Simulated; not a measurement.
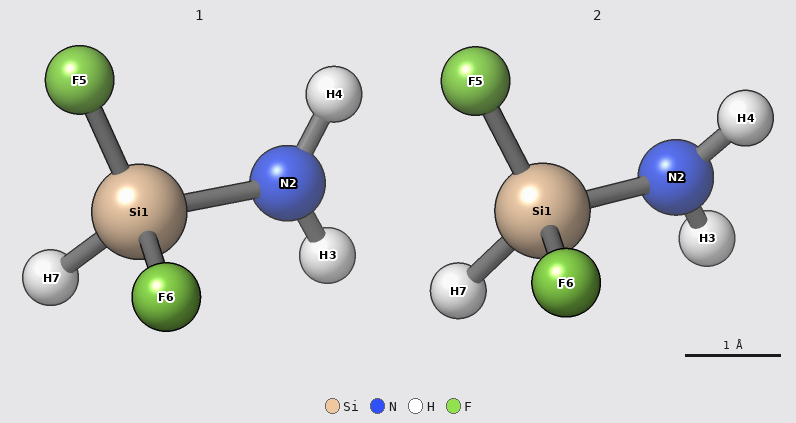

Two geometries of SiNH3F2, drawn at one scale. One is the start of a relaxation, the other its converged end. A ball-and-stick model, seen at a tilt.

Computed with RKS LDA/6-31G* in the program. Settings: no spin polarisation; force threshold 0.02 eV/Å; at most 40 steps.

Question: Which one is relaxed?

Answer: Structure 2 is the relaxed one. The run prepares the start of a later molecular dynamics calculation, from a guessed geometry. After 8 accepted moves (10 points after the start) the energy has fallen by 8.72 kcal/mol. Largest force component: 3.5 eV/Å at the start, 0.017 eV/Å at the end. The line search rejected the trial steps at points 7, 9 of the run, counted from 0. H4 moves most after the best rigid fit: 0.36 Å. By element the largest moves are H 0.36 Å, F 0.17 Å, N 0.12 Å, Si 0.07 Å. Near-neighbour distances that change, for instance: Si1–N2 1.820 → 1.691 Å, N2–H3 1.060 → 1.021 Å, Si1–H7 1.459 → 1.489 Å, Si1–F5 1.590 → 1.596 Å. Bond angles that change, for instance: H3–N2–H4 120.0° → 112.9°, F5–Si1–F6 109.5° → 103.8°, N2–Si1–F6 109.5° → 114.7°. Among other motions, groups turn about Si1–N2 by about 25°.

Time and hardware: the LDA/6-31G* relaxation behind this (7 atoms in its input) needed 11 s on one thread of Intel Xeon Platinum 8488C (Sapphire Rapids), with a peak memory of 0.15 GiB. The host was shared, so the time is rough. The program was a development build.
